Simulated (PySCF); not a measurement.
**C2H6O4Si (SMILES COC(=O)[SiH](O)O): density, localisation and related maps**

The calculation's input:

```
{"job": {"kind": "nmr", "xc": "PBE0", "basis": "pcSseg-1"}, "charge": 0, "multiplicity": 1}
C      2.456632     0.072764     0.656755
O      1.068567     0.364135     0.784758
C      0.219504    -0.415786     0.119999
O      0.578532    -1.357349    -0.554048
Si    -1.620585     0.038462     0.373375
O     -2.489859    -0.553600    -0.864928
O     -1.704309     1.649471     0.342419
H      2.960888     0.610963     1.455131
H      2.623036    -1.002700     0.745335
H      2.820742     0.407459    -0.316590
H     -2.107612    -0.510246     1.636139
H     -2.270602    -1.397833    -1.250807
H     -2.539321     2.094746     0.218959
```

Command:

```sh
OMP_NUM_THREADS=1 python probes_run.py task.json out
```

Geometry: GFN2-xTB.

The calculation used PySCF 2.14.0, PBE0/pcSseg-1, SCF density, gas phase, non-relativistic.

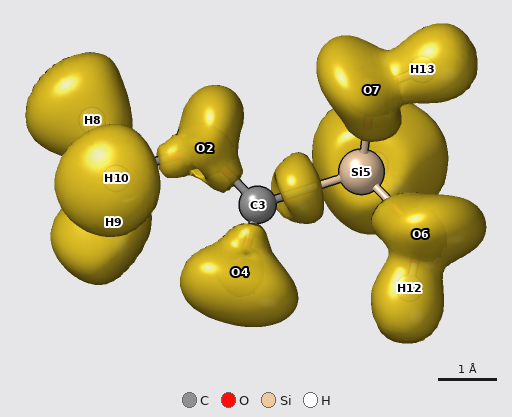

Figure 1. Isosurface of the ELF at 0.75 (yellow), seen across its widest extent. Core shells and regions of very low density are left out.

> What do the ELF domains correspond to?

The surface consists of one region between bonded C–Si atoms (shared pairs), four regions around hydrogen nuclei, two regions on O in which the atom's valence shell and bonds are merged and two joined regions spread over several atoms (H, O), in which their bonds and any lone pairs are merged.


C–O (1.21 Å): the ELF peaks at about 0.85 between the atoms; a multiple bond. Si–O (1.61 Å): the ELF peaks at about 0.90 between the atoms, as expected for a short, strongly polar bond.

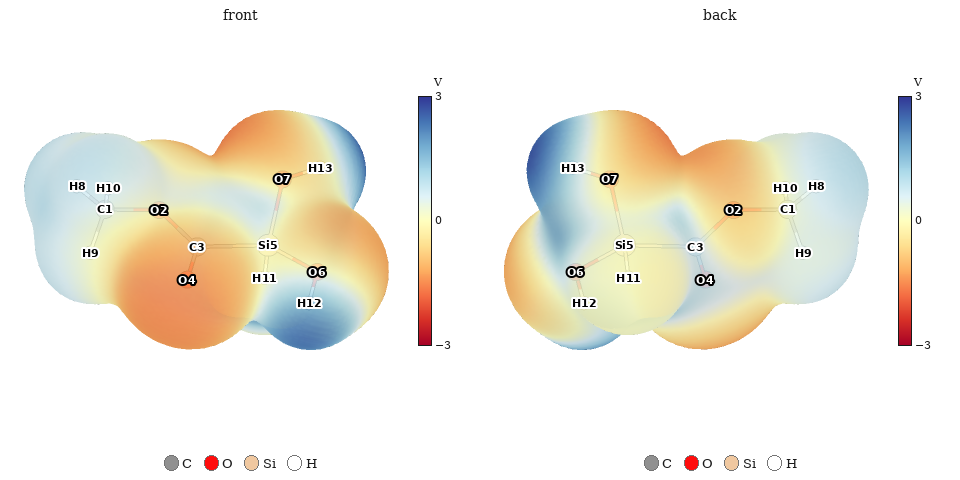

Figure 2. The electrostatic potential painted on the density surface at 0.002 e/bohr³, seen from the front and from behind; red is negative and blue positive.

> Describe the electrostatic potential map.

The most negative region (about −1.5 V) lies over O4 and O7, the most positive (about +2.6 V) over H13.

> How polar is the molecule by this calculation?

Its dipole moment is 0.83 D.

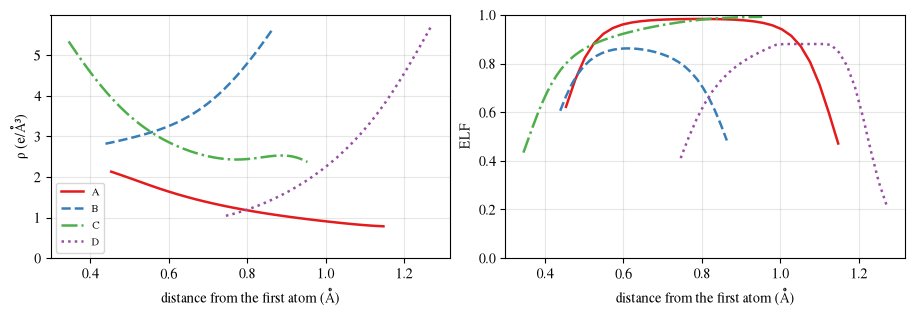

Figure 3. Total electron density and ELF along straight lines between neighbouring atoms. The curves leave out the atomic cores.

> Which curve belongs to which contact (C–O, C–Si, O–H and Si–O)? The first atom named is at distance zero.

Curve A: C–Si (1.91 Å): ρ at the midpoint is about 0.96 e/Å³; the ELF peaks at about 1 between the atoms, as expected for a covalent bond. Curve B: C–O (1.21 Å): ρ at the midpoint is about 3.3 e/Å³; the ELF peaks at about 0.85 between the atoms (a short, multiple covalent bond). Curve C: O–H (0.95 Å): the density is about 3.7 e/Å³ at the midpoint; the ELF climbs to about 1 towards the hydrogen, as it does in any bond to H; a covalent bond by its length. Curve D: Si–O (1.61 Å): ρ at the midpoint is about 1.2 e/Å³; the ELF peaks at about 0.90 between the atoms: a short, strongly polar bond.

Run time: the PBE0/pcSseg-1 NMR shielding run behind this (13 atoms in its input) took 19 s of wall time on one thread of Arm Neoverse V2, with a peak memory of 0.72 GiB. The host was shared with other jobs.
